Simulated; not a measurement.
# Calculations on BH3SOF2

### Relaxation

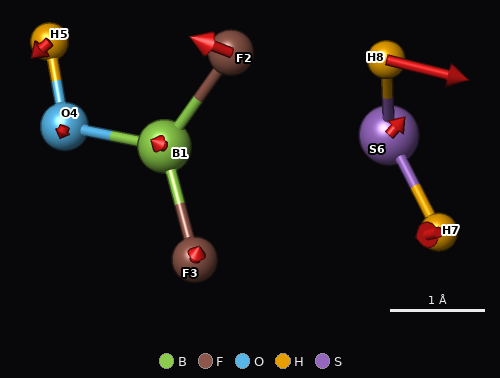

A relaxation of BH$_{3}$SOF$_{2}$. The starting structure is drawn; red arrows show the displacements, at their true length. The two geometries are superimposed by the best rigid fit.

Style: ball-and-stick. Shown at a tilt.

The run was meant to prepare an end point of a later path (reaction) calculation, from a guessed geometry; whether the relaxed structure still is that end point isn't judged here.

The calculation used RHF/def2-SVP. (no spin polarisation; force threshold 0.03 eV/Å; at most 50 steps)

Atoms of which element are displaced furthest, and by how much?

Hydrogen: up to 0.92 Å, against 0.53 Å for fluorine.

Describe the change and its energy.

After 17 accepted moves (24 points after the start) the energy has fallen by 3.66 kcal/mol. The largest force component goes from 1.1 to 0.025 eV/Å. The line search rejected the trial steps at points 5, 8, 12, 13, 15, 21, 23 of the run, counted from 0. The forces were under the threshold at step 9 (counted from 0), but the run went on from there. The largest move after the best rigid fit is that of H8, 0.92 Å. Largest moves by element: H 0.92 Å, F 0.53 Å, S 0.27 Å, B 0.20 Å, O 0.15 Å. Among the contacts that change: S6–H8 1.371 → 1.335 Å, B1–F2 1.323 → 1.316 Å. Cost: 47 s on 1 thread of Arm Neoverse V1, on a shared host, peak memory 0.16 GiB.

Limits of the set-up: Hartree-Fock leaves out electron correlation.

### Relaxation

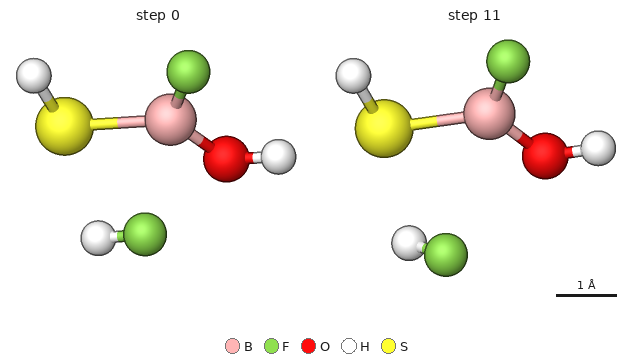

The structure of BH3SOF2 before (left) and after (right) a relaxation, at one scale.

Style: ball-and-stick. Shown at a tilt.

The run was meant to prepare an end point of a later path (reaction) calculation, from a guessed geometry; whether the relaxed structure still is that end point isn't judged here.

All numbers below come from an electronic-structure code, RHF/def2-SVP. Settings: no spin polarisation; force threshold 0.03 eV/Å; at most 50 steps.

What changed between the two?

Answer. The energy falls by 6.37 kJ/mol in 10 accepted moves (11 points after the start). Largest force component: 0.66 eV/Å at the start, 0.0092 eV/Å at the end. The line search rejected the trial step at point 2 of the run, counted from 0. An F atom moves most after the best rigid fit: 0.47 Å. By element the largest moves are F 0.47 Å, H 0.18 Å, B 0.13 Å, S 0.09 Å, O 0.07 Å. Among the contacts that change: B–S 1.870 → 1.834 Å, F–H 0.911 → 0.905 Å. The run took 26 s on 1 thread of Arm Neoverse V1 (shared host), peak memory 0.16 GiB.

Limits of the set-up: the start holds two separate molecules, 2.5 Å apart at their closest, whose relative position is a soft coordinate and is computed without a dispersion correction; Hartree-Fock leaves out electron correlation.

### Path

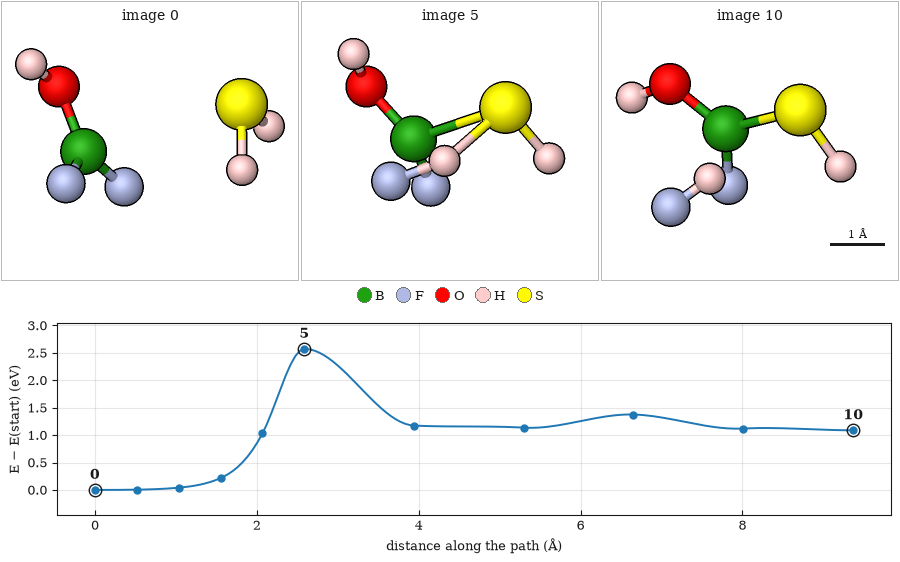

A search for the minimum-energy path of BH3SOF2, made up at the start of BHOF₂ and H2S by the nudged elastic band. Images are numbered from 0 (start) to 10 (end). Style: ball-and-stick. Shown at a tilt.

Level of theory: RHF/def2-SVP. Set-up: 9 movable images; climbing image; force threshold 0.05 eV/Å; iteration limit 60; starting path through a guess of the saddle point.

Q: Read off the barrier and say what moves.

A: The path has more than one stage, and so few images may leave a stage unresolved. Breaking: B–F (1.32 → 3.10 Å), H–S (1.34 → 2.60 Å). Forming: B–S (3.42 → 1.83 Å), F–H (3.42 → 0.91 Å). Forward barrier 2.57 eV, backward barrier 1.49 eV, with image 5 at the top; the reaction energy is +1.09 eV. The band converged in 48 iterations. The largest component of the band force went from 45 to 0.048 eV/Å. The climbing image converged on the top of the path. Its vibrational analysis gives one imaginary mode (1546i cm⁻¹), as a transition state must have.

Limits of the set-up: the start holds two separate molecules, 3.2 Å apart at their closest, whose relative position is a soft coordinate and is computed without a dispersion correction; Hartree-Fock leaves out electron correlation.

Cost: 11 min on 1 thread of Arm Neoverse V1 (shared host), peak memory 0.16 GiB.
